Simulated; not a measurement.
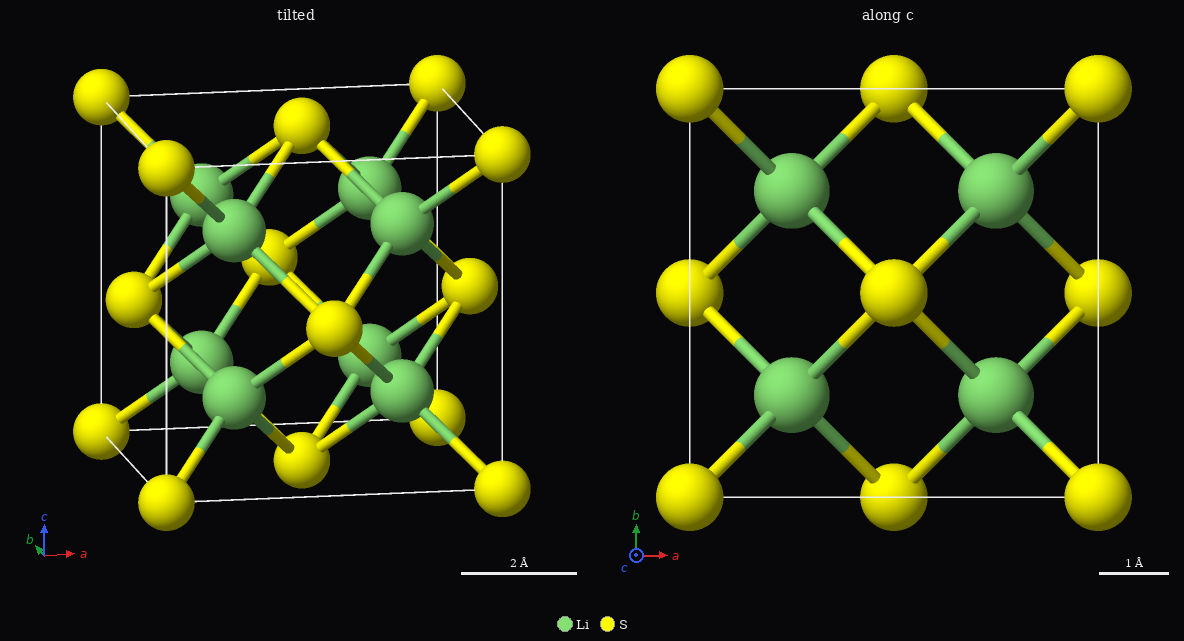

Ball-and-stick representation of a periodic structure, projected slightly off an axis and along the c axis. Thin lines show the conventional unit cell, with boundary atoms drawn in all their periodic places. Cell: a = 5.96 Å, b = 5.96 Å, c = 5.96 Å, α = 90.00°, β = 90.00°, γ = 90.00°.

Origin of the cell: a generated cell, made by putting these elements into a known structure type (the compound may or may not exist in this form). The atoms were relaxed in a fixed cell with the program, DFT, PAW plane waves, PBE.

### State composition, symmetry and coordination.

The material is Li2S. The symmetry is that of Fm-3m (No. 225), on a face-centred cubic lattice. Its structure type: antifluorite. The cell comprises 4 formula units: 8 Li, 4 S. Li bonds to four S in a tetrahedral arrangement at about 2.6 Å. S bonds to eight Li in a cubic arrangement at about 2.6 Å. The bonds build a three-dimensional framework.

The numbers come from DFT, PAW plane waves, PBE, using wavefunction cutoff 420 eV, k-points about 0.23 Å⁻¹ apart, Fermi-Dirac smearing of 0.05 eV, no spin polarisation.

### Is the electronic structure metallic or gapped?

An insulator at this level, with a gap of 3.45 eV on the k-mesh.

### What charge does Bader's analysis assign to each element?

Li +0.87 e; S -1.75 e.

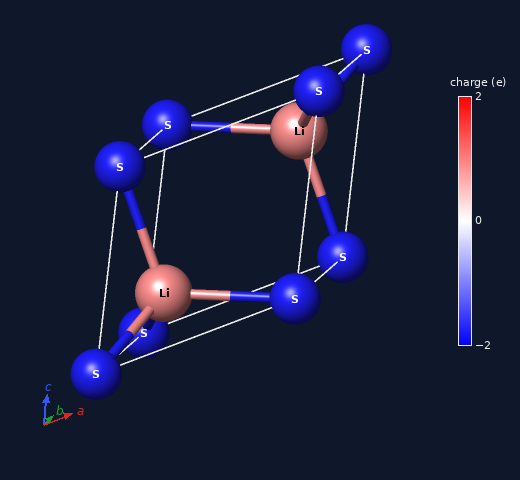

The atoms coloured by those charges. The run's cell of 3 atoms is drawn, so axes and origin can differ from the first picture.

### Has the structure come to rest?

No. All forces vanish to within 0.01 eV/Å. The pressure is -4.2 GPa, so the cell would contract.

The run behind this (3 atoms in its input) took 8.2 s of wall time on 2 threads of Arm Neoverse V1, with a peak memory of 0.31 GiB. Command: `dft run input.yaml --threads 2 --pin off --max-ram 2560MiB --backend cpu --events-out ev --progress --plain --runs-dir out`. The host was shared, so the time is rough. The program was a development build.
